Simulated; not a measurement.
**CsGeBr3 (Pm-3m): following an unstable mode**

Which phase does CsGeBr3 (Pm-3m) fall into along its unstable mode, and how much energy does it gain?

Main program and level: unnamed code; DFT PBEsol, scalar-relativistic, plane waves, PAW; PAW set soft_1.

In doubt: the program warns that the response may not be converged on this k-mesh (step 2), which bears on the force constants and all frequencies.

### 1. The starting structure

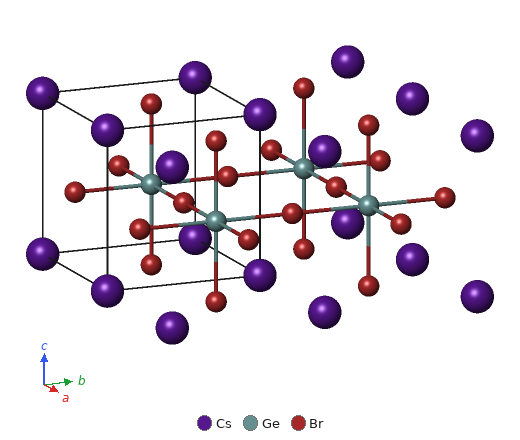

Start, viewed slightly off an axis; caesium purple, germanium teal, bromine red. 2×2×1 cells are drawn. Some periodic images of atoms are drawn too.

Coordinates:

```cif
data_structure
_symmetry_space_group_name_H-M 'P 1'
_symmetry_Int_Tables_number 1
_cell_length_a 5.4702
_cell_length_b 5.4702
_cell_length_c 5.4702
_cell_angle_alpha 90.000
_cell_angle_beta 90.000
_cell_angle_gamma 90.000
_cell_volume 163.69
loop_
_atom_site_label
_atom_site_type_symbol
_atom_site_fract_x
_atom_site_fract_y
_atom_site_fract_z
_atom_site_occupancy
Cs1 Cs 0.00000 0.00000 0.00000 1
Ge2 Ge 0.50000 0.50000 0.50000 1
Br3 Br 0.50000 0.50000 0.00000 1
Br4 Br 0.50000 0.00000 0.50000 1
Br5 Br 0.00000 0.50000 0.50000 1
```

### 2. Zone-centre response

The cell comes from relaxations at this level that are not shown. The zone centre is the only wavevector solved here; it holds the modes that light can see, as far as symmetry allows. The response to a homogeneous field gives the Born charges and the dielectric tensor.

input.yaml

```yaml
crystal:
  lattice:
    - [5.4702110526, 0.0, 0.0]
    - [0.0, 5.4702110526, 0.0]
    - [0.0, 0.0, 5.4702110526]
  atoms:
    - { symbol: Cs, position: [0.0, 0.0, 0.0] }
    - { symbol: Ge, position: [0.5, 0.5, 0.5] }
    - { symbol: Br, position: [0.5, 0.5, 0.0] }
    - { symbol: Br, position: [0.5, 0.0, 0.5] }
    - { symbol: Br, position: [0.0, 0.5, 0.5] }
kpoints:
  mp_grid: { grid: [12, 12, 12] }
hamiltonian:
  xc: pbesol
  pseudopotentials: { kind: paw, paw: { folder: soft_1 }, xc_functional: pbe }
scf:
  occupations: { method: fixed }
output:
  eigenvalues: true
phonons:
  method: dfpt
  dielectric: true
  rigid_motions: translations
```

Started as:

```console
> dft run input.yaml --threads 4 --pin off --max-ram 10240MiB --backend cpu --events-out ev --progress --plain --runs-dir out
```

Numbers of over 12 decimals in the logs are rounded to 6 here.

What it wrote:

```text
Engine: dft, aarch64-unknown-linux-gnu
Pseudopotentials: kind: paw
Pseudopotential: Cs, paw, valence charge 9, recommended cutoff 420 eV (normal), soft_1/Cs.paw
Pseudopotential: Ge, paw, valence charge 14, recommended cutoff 420 eV (normal), soft_1/Ge.paw
Pseudopotential: Br, paw, valence charge 7, recommended cutoff 420 eV (normal), soft_1/Br.paw
Functional definition: PBEsol
  exchange = pbesol_x
  correlation = pbesol_c
Crystal: 5 atoms, lattice volume = 163.686 Å³
Basis set: ecut = 420 eV, 3191 PW (Γ), exchange–correlation on 80×80×80 points (8 copies of the dense FFT grid, shifted against one another)
Bands: 27, of which v1, the nominal top of the filled ones, is band 22 counted from 1 (21 counted from 0)
Symmetry: 48 space group operations
k-points: 518 of 1728 (irreducible under 2 space group operations, time reversal used)
Non-local potential: Cs, projectors of the file, l = 0: 3, l = 1: 2, l = 2: 2, l = 3: 2
Non-local potential: Ge, projectors of the file, l = 0: 2, l = 1: 2, l = 2: 3, l = 3: 1
Non-local potential: Br, projectors of the file, l = 0: 2, l = 1: 2, l = 2: 2
PAW form: soft (Blöchl's): semilocal exchange-correlation on the pseudo side does not see the compensation charge
PAW frozen core: Cs, regenerated for the run's functional, and the local potential with it (the file was generated under x = pbe(κ = 0.804, μ = 0.219515), c = pbe(β = 0.066725))
PAW frozen core: Ge, regenerated for the run's functional, and the local potential with it (the file was generated under x = pbe(κ = 0.804, μ = 0.219515), c = pbe(β = 0.066725))
PAW frozen core: Br, regenerated for the run's functional, and the local potential with it (the file was generated under x = pbe(κ = 0.804, μ = 0.219515), c = pbe(β = 0.066725))
PAW one-centre angular grid: Cs, 194 points (default); XC on 64 Gauss nodes
PAW one-centre angular grid: Ge, 590 points (default); XC on 64 Gauss nodes
PAW one-centre angular grid: Br, 110 points (default); XC on 64 Gauss nodes
Initial density: superposition of atomic densities (chi_scale 0.1, normalization cell, long waves kept (reshape's long-wave potential 0.00 eV rms))
Initial wavefunctions: pseudopotential atomic-orbital guess
Functional: x = pbesol(κ = 0.804, μ = 0.123457), c = pbesol(β = 0.046)
SCF iter   1: F=—  HF=-18055.597730 eV  |F-HF|=—  |Δ(HF+E_count)|=         —  Δρ=2.62e-2  dr2=2.28e0  ethr=3.10e-3  ⟨swp⟩=5.0  Hψ=57116  notcnv=0  defer=1043
preconditioner: auto → Resta (q_TF=auto, 2.192 Å⁻¹)  ε∞=3.6  [insulator: Δε(μ)=0.119 eV  Ē_g=10.192 eV  n_scr=26 (ndim 8)  ℏωp=16.4 eV  f_vac=0.001  ε∞_Penn≈3.6]
SCF iter   2: F=—  HF=-18054.827830 eV  |F-HF|=—  |Δ(HF+E_count)|=   7.70e-1  Δρ=1.15e-2  dr2=6.31e-1  ethr=3.10e-3  ⟨swp⟩=3.4  Hψ=31662  notcnv=0  defer=1203
SCF iter   3: F=—  HF=-18054.524448 eV  |F-HF|=—  |Δ(HF+E_count)|=   3.03e-1  Δρ=3.30e-3  dr2=5.12e-2  ethr=1.43e-3  ⟨swp⟩=2.4  Hψ=25370  notcnv=0  defer=1438
SCF iter   4: F=—  HF=-18054.501848 eV  |F-HF|=—  |Δ(HF+E_count)|=   2.26e-2  Δρ=2.03e-3  dr2=7.28e-3  ethr=1.16e-4  ⟨swp⟩=2.4  Hψ=30787  notcnv=0  defer=1537
SCF iter   5: F=—  HF=-18054.498064 eV  |F-HF|=—  |Δ(HF+E_count)|=   3.78e-3  Δρ=6.48e-4  dr2=7.22e-4  ethr=1.65e-5  ⟨swp⟩=3.0  Hψ=27047  notcnv=0  defer=1550
SCF iter   6: F=—  HF=-18054.498469 eV  |F-HF|=—  |Δ(HF+E_count)|=   4.05e-4  Δρ=1.11e-4  dr2=1.69e-5  ethr=1.64e-6  ⟨swp⟩=2.1  Hψ=21281  notcnv=0  defer=1550
SCF iter   7: F=—  HF=-18054.498495 eV  |F-HF|=—  |Δ(HF+E_count)|=   2.67e-5  Δρ=1.23e-5  dr2=1.90e-7  ethr=3.84e-8  ⟨swp⟩=2.0  Hψ=22274  notcnv=0  defer=1441
SCF iter   8: F=—  HF=-18054.498495 eV  |F-HF|=—  |Δ(HF+E_count)|=   7.11e-8  Δρ=2.50e-6  dr2=1.13e-8  ethr=4.33e-10  ⟨swp⟩=2.0  Hψ=25326  notcnv=0  defer=1209
SCF iter   9: F=—  HF=-18054.498496 eV  |F-HF|=—  |Δ(HF+E_count)|=   2.18e-8  Δρ=4.61e-7  dr2=4.64e-10  ethr=2.57e-11  ⟨swp⟩=2.0  Hψ=24864  notcnv=0  defer=1209
SCF iter  10: F=-18054.498496 eV  HF=-18054.498496 eV  |F-HF|=9.46e-11  |Δ(HF+E_count)|=   1.14e-9  Δρ=1.16e-7  dr2=3.31e-11  ethr=1.00e-12  ⟨swp⟩=14.1  Hψ=97660  notcnv=0
SCF 1 converged in 10 iterations: F = -18054.498496 eV  dr2 = 3.31e-11
  greatest PAW one-centre occupation: 0.998 electrons in one spin orbital (limit 2), on the Ge atom at site 1 (counted from 0), in its partial waves of l = 2
DFPT response loops at Γ: preconditioner auto → Resta (q_TF=auto, 2.192 Å⁻¹)  ε∞=13.4 (no band partly filled); β = 1.00, the filter's whole step (`scf.mixing.beta` (0.50) is not read by the response loops at its default; to damp them type it under 1.00, their step now; it binds the ground state too); Broyden in place of MSR1
the response loops of the zone centre start from zero, take more passes and end by a threshold: the memory limit or budget leaves too little room for the subspace of the ground state's own states beside the solves, or none could be made (phonons.method)
── the response to a field inside a basis, on 14×14×14 k-points: an SCF that follows is theirs, and a resumed run solves both again ──
Bands: 23, of which v1, the nominal top of the filled ones, is band 22 counted from 1 (21 counted from 0)
k-points: 84
Initial density: handed on by an earlier stage of this run
Initial wavefunctions: pseudopotential atomic-orbital guess (no wavefunctions were taken with the density)
Eigensolver: Dense (84 Hₖ)
SCF iter   1: F=—  HF=-18054.483461 eV  |F-HF|=—  |Δ(HF+E_count)|=         —  Δρ=5.96e-5  dr2=2.63e-6  ethr=1.00e-1
preconditioner: auto → Resta (q_TF=auto, 2.192 Å⁻¹)  ε∞=4.6  [insulator: Δε(μ)=0.381 eV  Ē_g=8.676 eV  n_scr=26 (ndim 8)  ℏωp=16.4 eV  f_vac=0.022  ε∞_Penn≈4.6]
SCF iter   2: F=—  HF=-18054.483463 eV  |F-HF|=—  |Δ(HF+E_count)|=   1.88e-6  Δρ=3.86e-5  dr2=1.15e-6  ethr=5.97e-9
SCF iter   3: F=—  HF=-18054.483464 eV  |F-HF|=—  |Δ(HF+E_count)|=   1.11e-6  Δρ=1.06e-5  dr2=8.88e-8  ethr=2.61e-9
SCF iter   4: F=-18054.483464 eV  HF=-18054.483464 eV  |F-HF|=1.15e-8  |Δ(HF+E_count)|=   9.68e-8  Δρ=2.31e-6  dr2=8.35e-9  ethr=2.02e-10
SCF 1 converged in 4 iterations: F = -18054.483464 eV  dr2 = 8.35e-9
DFPT response loops at Γ: preconditioner auto → Resta (q_TF=auto, 2.192 Å⁻¹)  ε∞=12.5 (no band partly filled); β = 1.00, the filter's whole step (`scf.mixing.beta` (0.50) is not read by the response loops at its default; to damp them type it under 1.00, their step now; it binds the ground state too); Broyden in place of MSR1
WARN: field response: ε∞ stands inside a basis, on 14×14×14 points; the force constants stand on the 12×12×12 k-mesh, whose period is 8.41 times the interband length at k = (-0.5000, -0.5000, -0.5000), direct gap 0.335 eV, under 14: take them and everything formed from them as unconverged, and compare with a denser kpoints.mp_grid
SCF converged after 10 iterations
Free energy (F): -18054.498496 eV
Harris-Foulkes:  -18054.498496 eV  (|F-HF|=9.46e-11)
Internal energy: -18054.498496 eV  (E = F + TS)
E sigma→0 (E₀):  -18054.498496 eV
Fermi energy:    5.235493 eV
--- Per-component energies (eV) ---
  E_band       = -287.787287
  E_kinetic    = 629.792411
  E_local      = -3634.264501  (includes V_loc(G=0)·N_el)
  E_nonlocal   = 392.622913
  E_hartree    = 1577.795722
  E_xc         = -834.689782
  E_vxc        = -530.453096  (∫ρ·V_xc dr)
  E_paw        = -13748.245483  (= ΣΔE_a)
  E_vpaw       = -301.076456  (= ΣTr[D̂ρ^β])
  E_aug_tail   = 0.000007  (compensation charges beyond the density's cutoff)
  E_ewald      = -2438.848697
  E_core_change = 1.338914  (= ΣΔE_core)
  E_smearing   = -0.000000  (= −TS)
  E_closure    = 0.000000  (closes the sum)
  Σ components = -18054.498496   (vs F -18054.498496, Δ=0.00e0)
--- Band table (eV; the first three rows and the last of 518) ---
  k-point 0: bands = [... 18 lower, 2.3940, 2.6801, 2.6801, 2.6801, 7.9989, 8.6241, 8.6241, 9.2697, ... 1 higher]
  k-point 1: bands = [... 18 lower, 2.3781, 2.6608, 2.6620, 2.6620, 8.0953, 8.6835, 8.7001, 9.3001, ... 1 higher]
  k-point 2: bands = [... 18 lower, 2.3344, 2.6139, 2.6139, 2.6247, 8.3677, 8.8577, 8.9166, 9.3913, ... 1 higher]
  k-point 517: bands = [... 18 lower, 3.0985, 3.0985, 3.0985, 5.2355, 5.5704, 5.5704, 5.5704, 9.4831, ... 1 higher]
--- Phonons (Γ-DFPT): 4 representative perturbations + reference, on 518 of 1728 k-points (Σ response iterations 28) ---
  k mesh reduced under 2 symmetry operations, with k and −k counted as one. Each operation leaves every solved perturbation unchanged. A smaller set is not considered because the run solves the response to a homogeneous field
  ASR residual: 8.066e-5 → 0.000e0 eV/Å²; symmetrization residual: 4.012e-5 eV/Å²
  ASR residual per site (eV/Å²): 8.07e-5 2.69e-5 6.94e-5 6.94e-5 6.94e-5
  Γ frequencies (cm⁻¹): -61.23 -61.23 -61.23 0.00 0.00 0.00 41.51 41.51 41.51 51.64 51.64 51.64 75.85 75.85 75.85
  ε∞ (high-frequency dielectric tensor):
        8.955996     0.000000    -0.000000
        0.000000     8.955996     0.000000
       -0.000000     0.000000     8.955996
  softest optical mode at Γ: -61.23 cm⁻¹; the repairs (sum rule, projections) moved no ω² at Γ by more than (1.58 cm⁻¹)²
  Born effective charges Z* (e; rows j = field, columns β = displacement):
    site 0:
         1.34003   -0.00000   -0.00000
         0.00000    1.34003    0.00000
         0.00000    0.00000    1.34003
    site 1:
         5.61882    0.00000   -0.00000
         0.00000    5.61882    0.00000
        -0.00000    0.00000    5.61882
    site 2:
        -0.66978   -0.00000    0.00000
         0.00000   -0.66978    0.00000
         0.00000    0.00000   -5.61929
    site 3:
        -0.66978    0.00000    0.00000
        -0.00000   -5.61929    0.00000
         0.00000    0.00000   -0.66978
    site 4:
        -5.61929   -0.00000   -0.00000
         0.00000   -0.66978    0.00000
         0.00000    0.00000   -0.66978
  Z* charge neutrality: 2.062e-3 e pre-enforcement
  solved inside a basis spanned on kpoints, on 14×14×14 k-points transformed towards the longest dipole: ε∞ is read to err by 3.3e-2, Z* by 2.3e-2 e (field_mesh: kpoints solves on kpoints); Z* is corrected for what the basis lacks
  optical modes at Γ without the LO–TO term, one row a degenerate level:
      ω (cm⁻¹)  modes    IR ((D/Å)²/amu)
        -61.23      3            57.4711
         41.51      3             1.4051
         51.64      3             0.0000
         75.85      3             0.2730
  optical modes at Γ + LO–TO along q̂ = [1.0000, 0.0000, 0.0000]:
      ω (cm⁻¹)  modes    IR ((D/Å)²/amu)
        -61.23      2            38.3140
         39.51      1             0.0254
         41.51      2             0.9367
         51.64      3             0.0000
         75.44      1             0.0200
         75.85      2             0.1820
        158.62      1            19.6711
  optical modes at Γ + LO–TO along q̂ = [0.0000, 1.0000, 0.0000]:
      ω (cm⁻¹)  modes    IR ((D/Å)²/amu)
        -61.23      2            38.3140
         39.51      1             0.0254
         41.51      2             0.9367
         51.64      3             0.0000
         75.44      1             0.0200
         75.85      2             0.1820
        158.62      1            19.6711
  optical modes at Γ + LO–TO along q̂ = [0.0000, 0.0000, 1.0000]:
      ω (cm⁻¹)  modes    IR ((D/Å)²/amu)
        -61.23      2            38.3140
         39.51      1             0.0254
         41.51      2             0.9367
         51.64      3             0.0000
         75.44      1             0.0200
         75.85      2             0.1820
        158.62      1            19.6711
```

The job ended after 9.4 min (4 threads of Arm Neoverse V2, shared host; peak memory 7.9 GiB).

Reading the cycles: dr2 is the Hartree energy of the density residual (eV), the measure of convergence; HF is the Harris–Foulkes estimate of the energy, which meets the free energy F at convergence.

Numbers from this step:

```
gap on the k-mesh                                       : 0.3349 eV
volume per atom                                         : 32.74 Å³
sum-rule residual before enforcement                    : 8.07e-5 eV/Å²
miss of the charge sum rule                             : 0.002062 e
estimated error of the dielectric tensor                : 0.03285
estimated error of the Born charges                     : 0.02312 e
point group                                             : m-3m
highest optical mode at the zone centre (no LO-TO term) : 75.85 cm⁻¹
lowest optical zone-centre mode                         : -61.23 cm⁻¹
mean high-frequency dielectric constant                 : 8.956
largest Born charge (third of the trace)                : 5.619 e
top of the zone-centre spectrum with the field          : 158.6 cm⁻¹
```

Without the LO-TO term. Patterns of degenerate modes are one choice out of their space. Modes at Γ, with each element's share of the kinetic energy (negative means imaginary):

```tsv
mode	frequency (cm⁻¹)	symmetry	Cs %	Ge %	Br %
1	-61.2	T1u	0	63	37
2	-61.2	T1u	0	63	37
3	-61.2	T1u	0	63	37
4	0.0	acoustic	30	16	54
5	0.0	acoustic	30	16	54
6	0.0	acoustic	30	16	54
7	41.5	T1u	69	9	21
8	41.5	T1u	69	9	21
9	41.5	T1u	69	9	21
10	51.6	T2u	0	0	100
11	51.6	T2u	0	0	100
12	51.6	T2u	0	0	100
13	75.8	T1u	1	12	88
14	75.8	T1u	1	12	88
15	75.8	T1u	1	12	88
```

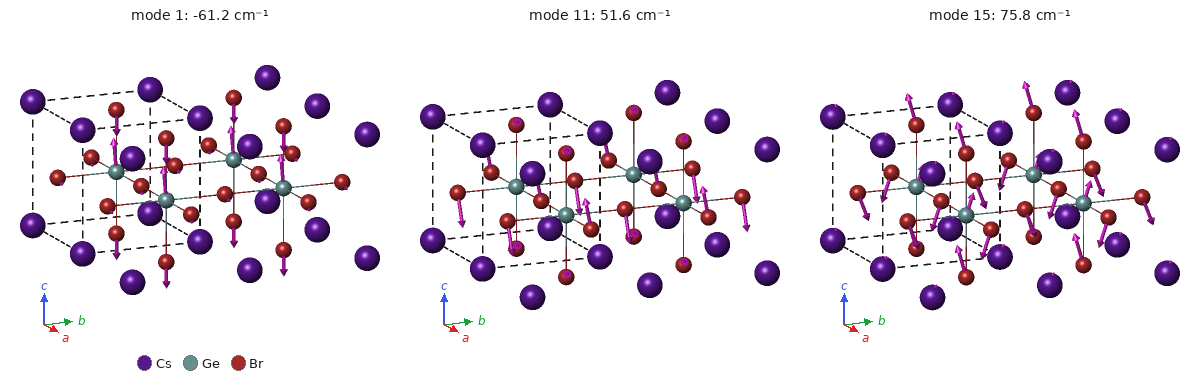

Displacement patterns of modes 1, 11 and 15 at Γ; arrows are exaggerated. 2×2×1 cells are drawn. Some periodic images of atoms are drawn too.

Before it was imposed, the acoustic sum rule was missed by 8.1e-5 eV/Å² and the charge sum rule by 0.0021 e. Small misses are needed for a sound result but don't prove that mesh and cutoff are converged. The lowest optical mode is imaginary, 61.2i cm⁻¹, so the energy falls along it.

The log warns of the k mesh: “the force constants stand on the 12×12×12 k-mesh, whose period is 8.41 times the interband length at k = (-0.5000, -0.5000, -0.5000), direct gap 0.335 eV, under 14: take them and everything formed from them as unconverged”.

### 3. The mode frozen in, largest atomic shift 0 Å

The mode followed lies at Γ with frequency 61.2i cm⁻¹ and is 3-fold degenerate, the softest among the wavevectors solved. At small amplitude the distorted cell has space group no. 38 by a symmetry search on the positions. The undistorted cell that holds it gives the zero of energy on the same k mesh.

Changes to input.yaml since step 2:

```diff
@@ -17,8 +17,6 @@
 scf:
-  occupations: { method: fixed }
+  occupations: { method: gaussian, width: 0.02 }
 output:
+  forces: true
+  stress: true
   eigenvalues: true
-phonons:
-  method: dfpt
-  dielectric: true
-  rigid_motions: translations
```

What it wrote:

```text
[...]
Crystal: 5 atoms, lattice volume = 163.686 Å³
Basis set: ecut = 420 eV, 3191 PW (Γ), exchange–correlation on 80×80×80 points (8 copies of the dense FFT grid, shifted against one another)
Bands: 27, of which v1, the nominal top of the filled ones, is band 22 counted from 1 (21 counted from 0)
Symmetry: 48 space group operations
[...]
k-points: 84 of 1728
[...]
k-point 0: bands = [... 18 lower, 2.3940, 2.6801, 2.6801, 2.6801, 7.9989, 8.6241, 8.6241, 9.2697, ... 1 higher]
  k-point 1: bands = [... 18 lower, 2.3781, 2.6607, 2.6620, 2.6620, 8.0953, 8.6834, 8.7000, 9.3001, ... 1 higher]
  k-point 2: bands = [... 18 lower, 2.3343, 2.6139, 2.6139, 2.6247, 8.3676, 8.8577, 8.9165, 9.3913, ... 1 higher]
  k-point 83: bands = [... 18 lower, 3.0985, 3.0985, 3.0985, 5.2355, 5.5703, 5.5703, 5.5703, 9.4831, ... 1 higher]
[key lines of the parts left out:]
SCF converged after 8 iterations
Free energy (F): -18054.498495 eV
Fermi energy:    5.402241 eV
P = ⅓ Tr σ = 0.0001 GPa (0.001 kbar)
```

The job ended after 6.2 s (4 threads; peak memory 0.64 GiB; 24 s of CPU time).

This step gave:

```yaml
pressure: 6.64e-5 GPa
energy_from_the_undistorted_cell: 0 meV/atom
```

At this level the gap is 0.33 eV on the k-mesh of the self-consistent run, which can miss the band edges.

### 4. The mode frozen in, largest atomic shift 0.08 Å

The atoms are moved along the unstable eigenvector, the largest shift by 0.08 Å, with the cell fixed.

input.yaml, the sections that differ from step 3:

```yaml
crystal:
  lattice:
    - [5.4702110526, 0.0, 0.0]
    - [0.0, 5.4702110526, 0.0]
    - [0.0, 0.0, 5.4702110526]
  atoms:
    - { symbol: Cs, position: [0.0, 2.87903e-05, 2.87903e-05] }
    - { symbol: Ge, position: [0.5, 0.5103411993, 0.5103411993] }
    - { symbol: Br, position: [0.5, 0.4989796579, -0.0074069992] }
    - { symbol: Br, position: [0.5, -0.0074069992, 0.4989796579] }
    - { symbol: Br, position: [0.0, 0.4989796579, 0.4989796579] }
# kpoints, hamiltonian, scf, output: as in step 3
```

What it wrote:

```text
[...]
Crystal: 5 atoms, lattice volume = 163.686 Å³
Basis set: ecut = 420 eV, 3191 PW (Γ), exchange–correlation on 80×80×80 points (8 copies of the dense FFT grid, shifted against one another)
Bands: 27, of which v1, the nominal top of the filled ones, is band 22 counted from 1 (21 counted from 0)
Symmetry: 4 space group operations
[...]
k-point 0: bands = [... 18 lower, 2.3920, 2.6692, 2.6749, 2.6814, 7.9929, 8.6153, 8.6206, 9.2254, ... 1 higher]
  k-point 1: bands = [... 18 lower, 2.3813, 2.6438, 2.6567, 2.6708, 8.0892, 8.6783, 8.6927, 9.2693, ... 1 higher]
  k-point 2: bands = [... 18 lower, 2.3433, 2.5934, 2.6083, 2.6410, 8.3612, 8.8530, 8.9083, 9.3646, ... 1 higher]
  k-point 300: bands = [... 18 lower, 3.0784, 3.0946, 3.0979, 5.2552, 5.6085, 5.6499, 5.6730, 9.4758, ... 1 higher]
[key lines of the parts left out:]
SCF converged after 8 iterations
Free energy (F): -18054.502033 eV
Fermi energy:    5.431888 eV
P = ⅓ Tr σ = 0.1455 GPa (1.455 kbar)
```

It took 37 s on 4 threads; peak memory 1.2 GiB.

This step gave:

```yaml
pressure: 0.1455 GPa
gap_on_the_k_mesh: 0.3533 eV
energy_from_the_undistorted_cell: -0.707 meV/atom
```

The energy, extrapolated to zero smearing, is -0.71 meV/atom against the undistorted cell.

The run ends at a pressure of 0.15 GPa, with forces up to 0.034 eV/Å.

### 5. Energy along the mode, all amplitudes (two of the runs are shown above)

An imaginary frequency means negative curvature, so the energy should fall and then rise again as anharmonic terms take over.

Numbers from this step:

```
depth at the lowest point sampled  : 0.707 meV/atom
largest atomic shift at that point : 0.08 Å
```

Energy from the parent against largest atomic shift:

```tsv
largest atomic shift (Å)	energy from the parent (meV/atom)
0.0000	0
0.0400	-0.234
0.0800	-0.707
0.1400	-0.336
0.2200	8.00
```

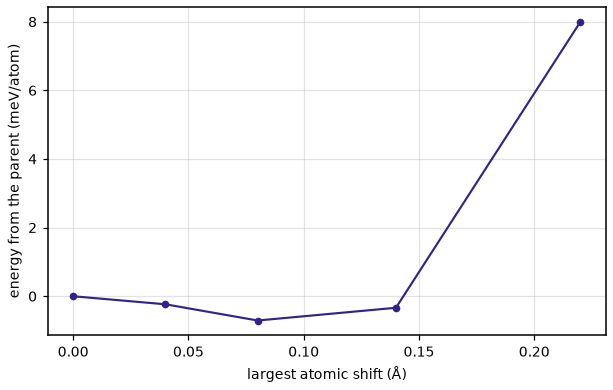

Energy from the parent against largest atomic shift.

Displacement at unit largest shift by atom:

```tsv
atom	x (Å)	y (Å)	z (Å)	size
Cs1	0.000	0.002	0.002	0.003
Ge2	0.000	0.707	0.707	1.000
Br3	0.000	-0.070	-0.506	0.511
Br4	0.000	-0.506	-0.070	0.511
Br5	0.000	-0.070	-0.070	0.099
```

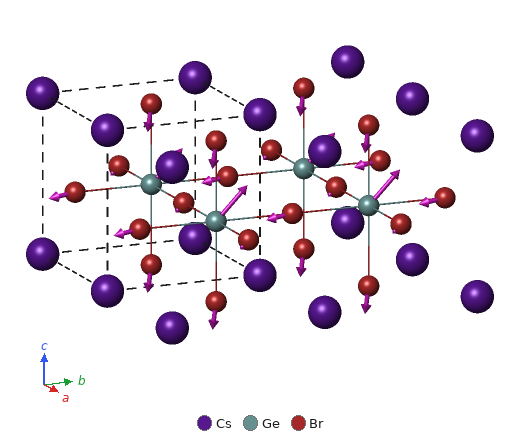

Displacement at unit largest shift as arrows, the longest 1.000 Å. 2×2×1 cells are drawn. Some periodic images of atoms are drawn too.

The lowest of the steps tried is at 0.08 Å, 0.707 meV/atom below the parent; the bottom of the well need not coincide with a step.

(Continued in part 2 of 2.)

[Logs are printed without paths, hosts, clocks, repeated set-up lines and the standing remarks that a program may print on its own settings, such as how far it seeks lower states.]

[Hosts, paths, dates, database ids (printed as entryN), source tags and the programs' standing remarks are cut or masked in the printed files.]
